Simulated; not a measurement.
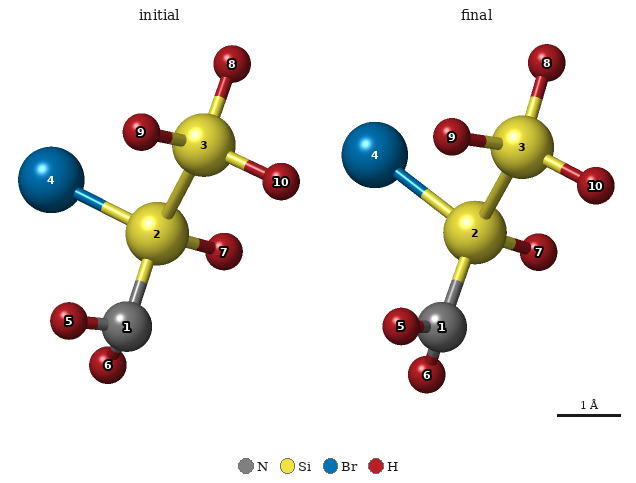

The structure of Si2NH6Br (coarse preliminary run) before (left) and after (right) a relaxation, at one scale.

Style: ball-and-stick. Shown from a free direction.

The start comes from a force field.

These are results of RKS PBE-D4/def2-SVP, not measurements.

Input
```yaml
crystal:
  periodic: [false, false, false]
  atoms:
    - {symbol: N, position_ang: [-0.409500, 1.729900, 0.137600]}
    - {symbol: Si, position_ang: [-0.430700, 0.130700, 0.592800]}
    - {symbol: Si, position_ang: [1.065500, -1.183700, -0.560400]}
    - {symbol: Br, position_ang: [-2.418000, -0.567500, 0.241300]}
    - {symbol: H, position_ang: [-0.854600, 1.843300, -0.825800]}
    - {symbol: H, position_ang: [-1.104600, 2.288500, 0.733600]}
    - {symbol: H, position_ang: [-0.143500, 0.133800, 2.055800]}
    - {symbol: H, position_ang: [1.044300, -2.587400, -0.112000]}
    - {symbol: H, position_ang: [0.838100, -1.119300, -1.969900]}
    - {symbol: H, position_ang: [2.496100, -0.719300, -0.290000]}
basis:
  gaussian: {orbitals: def2-SVP}
hamiltonian: {xc: pbe, dispersion: d4}
relax: {f_tol: 0.03, max_steps: 200}
```

Command:
```bash
dft run in.yaml --threads 4 --pin off --events-out ev --progress --plain --max-ram 10444MiB
```

Question: Summarise the run.

Answer: The largest move after the best rigid fit is that of Br4, 0.45 Å. Largest moves by element: Br 0.45 Å, H 0.36 Å, Si 0.10 Å, N 0.05 Å. Among the contacts that change: Si2–Br4 2.136 → 2.285 Å, Si3–H9 1.429 → 1.506 Å, N1–Si2 1.663 → 1.735 Å, Si2–Si3 2.301 → 2.347 Å. Bond angles that change, for instance: H5–N1–H6 100.1° → 110.1°, N1–Si2–Br4 106.3° → 115.7°, Si2–N1–H5 110.1° → 118.5°. The energy falls by 0.621 eV in 6 accepted moves (8 points after the start). The largest force component goes from 3.7 to 0.0055 eV/Å. The line search rejected the trial steps at points 4, 6 of the run, counted from 0.

Timing: a run of the calculation behind this (10 atoms in its input) took 14 s (wall time) on 4 threads of Intel Xeon at 2.8 GHz. The host was shared with other jobs. The program was a development build.
